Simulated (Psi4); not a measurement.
**MP3/6-31G(d) (spherical functions) run of Si2H5OF (SMILES O[SiH](F)[SiH3])**

Aim: the energy change on altering one bond length of Si2H5OF at MP3/6-31G* (spherical functions), from 2 runs. 

The calculation is run with Psi4 1.11.

2 further runs of the same task are left out: 1 that didn't finish, 1 set aside as unsound or not needed.

**1. The structure to begin with**

The species is Si2H5OF (9 atoms), meant as a singlet with charge 0. SMILES: `O[SiH](F)[SiH3]`. Geometry: relaxed at PBE0-D4/def2-TZVP. This is one conformer, not always the lowest.

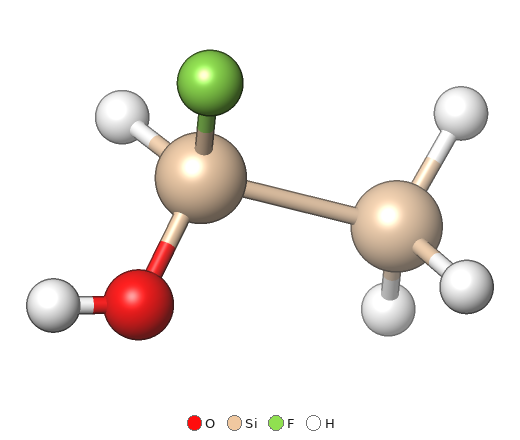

Viewed from a chosen angle; oxygen red, silicon light orange, fluorine green, hydrogen white.

**2. A single-point energy at MP3/6-31G(d) (spherical functions)**

input.inp reads:

```
memory 2200 MB

molecule m {
  0 1
  O
  Si 1 r2
  F 2 r3 1 a3
  Si 2 r4 3 a4 1 d4
  H 1 r5 2 a5 3 d5
  H 2 r6 3 a6 1 d6
  H 4 r7 2 a7 6 d7
  H 4 r8 7 a8 2 d8
  H 4 r9 8 a9 7 d9

  r2 = 1.636065
  r3 = 1.60331
  a3 = 110.15924
  r4 = 2.339006
  a4 = 109.29643
  d4 = -117.16473
  r5 = 0.958823
  a5 = 118.86173
  d5 = 71.48264
  r6 = 1.48798
  a6 = 105.01799
  d6 = 119.06696
  r7 = 1.487226
  a7 = 109.58651
  d7 = 59.96519
  r8 = 1.487017
  a8 = 108.82201
  d8 = 119.66221
  r9 = 1.486108
  a9 = 109.40302
  d9 = -119.32438
  symmetry c1
}

set basis 6-31G*
set puream true
set e_convergence 1e-09
set d_convergence 1e-08
set scf_type pk
set num_frozen_docc 12
set mp_type conv

energy('mp3')
```

On the command line:

```sh
$ psi4 input.inp input.out -n 1
```

input.out:

```text
[...]
  Running in c1 symmetry.
[...]
  Nuclear repulsion =  227.836446127082496
[...]
  Multiplicity = 1
[...]
  Nalpha       = 25
  Nbeta        = 25
[...]
    Number of basis functions: 74
[...]
   @RHF iter   1:  -755.02453972850412   -9.64141e-01   6.52157e-03 DIIS/ADIIS
[...]
   @RHF iter  11:  -755.13689532203921   -4.09273e-12   4.99444e-09 DIIS
[...]
    Orbital Energies [Eh]
    ---------------------
    Doubly Occupied:
       1A    -68.823550     2A    -68.752207     3A    -26.279591
       4A    -20.575934     5A     -6.176057     6A     -6.119825
       7A     -4.283448     8A     -4.282268     9A     -4.281277
      10A     -4.224921    11A     -4.224913    12A     -4.224610
      13A     -1.577064    14A     -1.357224    15A     -0.791042
      16A     -0.716811    17A     -0.710143    18A     -0.661152
      19A     -0.654596    20A     -0.600315    21A     -0.542314
      22A     -0.513159    23A     -0.487079    24A     -0.486556
      25A     -0.410295
[...]
  @RHF Final Energy:  -755.13689532203921
   => Energetics <=
    Nuclear Repulsion Energy =            227.8364461270824961
    One-Electron Energy =               -1502.4339837352677023
    Two-Electron Energy =                 519.4606422861459123
    Total Energy =                       -755.1368953220392086
[...]
 Multipole Moments:
 ------------------------------------------------------------------------------------
     Multipole            Electronic (a.u.)      Nuclear  (a.u.)        Total (a.u.)
 ------------------------------------------------------------------------------------
 L = 1.  Multiply by 2.5417464519 to convert [e a0] to [Debye]
 Dipole X            :         -2.9796783            2.4448760           -0.5348023
 Dipole Y            :         -4.8835043            5.2126018            0.3290975
 Dipole Z            :         -0.4041651            0.1737424           -0.2304227
 Magnitude           :                                                    0.6688896
[...]
	SCS-MP2 Total Energy (a.u.)        :  -755.63548159150059
	SOS-MP2 Total Energy (a.u.)        :  -755.63169088657844
[...]
	SOS-PI-MP2 Total Energy (a.u.)     :  -755.66975208385077
[...]
	MP2 Total Energy (a.u.)            :  -755.64306300134456
[...]
	SCS-MP3 Total Energy (a.u.)        :  -755.64104627578445
[...]
	MP3 Total Energy (a.u.)            :  -755.66532173848009
[...]
```

Wall time 3.6 s (1 thread of Intel Xeon 6975P-C (Granite Rapids), shared host); peak memory 0.39 GiB.

**3. The distorted shape, same level**

calc.dat reads:

```
memory 2200 mb

molecule {
  O     -0.505408    -0.768958     1.658927
  Si    -0.944408    -0.318758     0.148527
  F     -1.888508     0.975642     0.210227
  Si     1.022092     0.212942    -1.000873
  H     -1.163408    -1.163758     2.233827
  H     -1.777508    -1.373558    -0.489773
  H      0.685792     0.702442    -2.364373
  H      1.868792    -1.003358    -1.123073
  H      1.887800     1.425600    -0.163800
  symmetry c1
  no_reorient
  no_com
}

set basis 6-31G*
set reference rhf
set puream true
set e_convergence 1e-09
set d_convergence 1e-08
set scf_type pk
set num_frozen_docc 12
set mp_type conv

e_tot = energy('mp3')
```

On the command line:

```sh
$ psi4 calc.dat calc.out -n 1
```

calc.out:

```text
[...]
  Running in c1 symmetry.
[...]
  Nuclear repulsion =  226.960616980602964
[...]
  Multiplicity = 1
[...]
  Nalpha       = 25
  Nbeta        = 25
[...]
    Number of basis functions: 74
[...]
   @RHF iter   1:  -755.00992817271208   -1.02783e+00   6.51804e-03 ADIIS/DIIS
[...]
   @RHF iter  11:  -755.12221664833851   -4.77485e-12   5.24744e-09 DIIS
[...]
    Orbital Energies [Eh]
    ---------------------
    Doubly Occupied:
       1A    -68.827292     2A    -68.769734     3A    -26.281462
       4A    -20.577490     5A     -6.179608     6A     -6.133321
       7A     -4.287008     8A     -4.285850     9A     -4.284866
      10A     -4.238637    11A     -4.238377    12A     -4.238114
      13A     -1.578815    14A     -1.358739    15A     -0.792030
      16A     -0.712434    17A     -0.709544    18A     -0.662936
      19A     -0.655453    20A     -0.601642    21A     -0.543539
      22A     -0.514517    23A     -0.491438    24A     -0.459891
      25A     -0.410850
[...]
  @RHF Final Energy:  -755.12221664833851
   => Energetics <=
    Nuclear Repulsion Energy =            226.9606169806029641
    One-Electron Energy =               -1500.4984910687949196
    Two-Electron Energy =                 518.4156574398534758
    Total Energy =                       -755.1222166483385081
[...]
 Multipole Moments:
 ------------------------------------------------------------------------------------
     Multipole            Electronic (a.u.)      Nuclear  (a.u.)        Total (a.u.)
 ------------------------------------------------------------------------------------
 L = 1.  Multiply by 2.5417464519 to convert [e a0] to [Debye]
 Dipole X            :         34.5728563          -34.8669437           -0.2940874
 Dipole Y            :         -0.2495519           -0.5006678           -0.7502197
 Dipole Z            :         -2.4515151            2.5009070            0.0493919
 Magnitude           :                                                    0.8073144
[...]
	SCS-MP2 Total Energy (a.u.)        :  -755.62284751630045
	SOS-MP2 Total Energy (a.u.)        :  -755.61920136919696
[...]
	SOS-PI-MP2 Total Energy (a.u.)     :  -755.65743096310916
[...]
	MP2 Total Energy (a.u.)            :  -755.63013981050733
[...]
	SCS-MP3 Total Energy (a.u.)        :  -755.62858188503697
[...]
	MP3 Total Energy (a.u.)            :  -755.65307728545338
[...]
```

It took 3.6 s on 1 thread of Intel Xeon 6975P-C (Granite Rapids), shared host; peak memory 0.38 GiB.

**4. Results**

At MP3/6-31G* (spherical functions), 12 core orbitals frozen:

| quantity | value |
| --- | --- |
| first shape: total energy | -755.66532 Eh |
| first shape: HOMO energy (Hartree–Fock orbitals) | -11.16 eV |
| first shape: LUMO energy (Hartree–Fock orbitals) | 3.46 eV |
| first shape: HOMO–LUMO gap (Hartree–Fock orbitals) | 14.62 eV |
| first shape: correlation energy (12 core orbitals frozen) | -528.4 mEh |
| distorted shape: total energy | -755.65308 Eh |
| distorted shape: HOMO energy (Hartree–Fock orbitals) | -11.18 eV |
| distorted shape: LUMO energy (Hartree–Fock orbitals) | 3.18 eV |
| distorted shape: HOMO–LUMO gap (Hartree–Fock orbitals) | 14.36 eV |
| distorted shape: correlation energy (12 core orbitals frozen) | -530.9 mEh |
| energy change with the Si4–H9 bond stretched from 1.486 to 1.709 Å | 0.333 eV |

In words: With the Si4–H9 bond stretched from 1.486 to 1.709 Å the energy rises by 0.33 eV (32.1 kJ/mol). The first shape isn't relaxed at this level, so the change isn't measured from a minimum.
